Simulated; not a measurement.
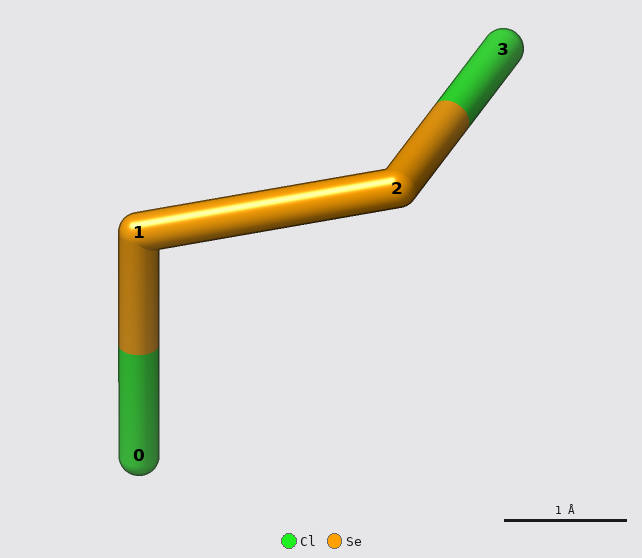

The structure as it stands in the input. Atoms are numbered from 0, in the order of the input.

Input:

```yaml
crystal:
  periodic: [false, false, false]
  atoms:
    - {symbol: Cl, position_ang: [0.393259, 0.140340, 2.334853]}
    - {symbol: Se, position_ang: [-1.102778, -0.148010, 0.767158]}
    - {symbol: Se, position_ang: [-0.249327, 0.780426, -1.074856]}
    - {symbol: Cl, position_ang: [0.958846, -0.772766, -2.027155]}
basis:
  gaussian: {orbitals: "6-31G*"}
hamiltonian: {xc: {name: r2SCAN}}
md: {timestep: 1 fs, n_steps: 50, ensemble: nve, temperature: 1500, initial_velocities: maxwell_boltzmann, seed: 25}
```

It was started with:

```sh
dft run in.yaml --threads 2 --pin off --events-out ev --progress --plain --max-ram 22528MiB --backend cpu
```

Output (its end):

```
mean field -155725.81062773 eV, -5722.8179858235 hartree, gradient 1.5e-5 eV, S^2 0.000000; 1 other end points of the search recorded, 0 dependent functions left out
the calculation of the forces begins
reference -155725.81063611 eV, -5722.8179861316 hartree; 51, 51 occupied and 57, 57 virtual orbitals, 1190 factors
md step    50: t =    50.00 fs  T =   857.1 K  F+E_penalty+E_count = -155725.81062773 eV  E_kin = 0.221584 eV  conserved = -155725.58904387 eV  (51 SCF iters)
Total energy: -155725.81063611 eV, -5722.8179861316 hartree
Atom 0 at     0.324181     0.182477     2.586273 Å, force    -0.413642    -0.087850    -0.571373 eV/Å
Atom 1 at    -1.131165    -0.124184     0.842746 Å, force     1.004849     0.384892    -0.635427 eV/Å
Atom 2 at    -0.226717     0.735067    -1.091507 Å, force     0.064639    -0.886188     0.396515 eV/Å
Atom 3 at     1.040793    -0.766936    -2.409869 Å, force    -0.655845     0.589147     0.810285 eV/Å
Dipole moment:    -0.433952     0.189001     0.025101 e Å
```

The run converged.

The run behind this (4 atoms in its input) took 2.4 min on 2 threads of AMD EPYC 7R13. The host was shared, and the program was a development build.
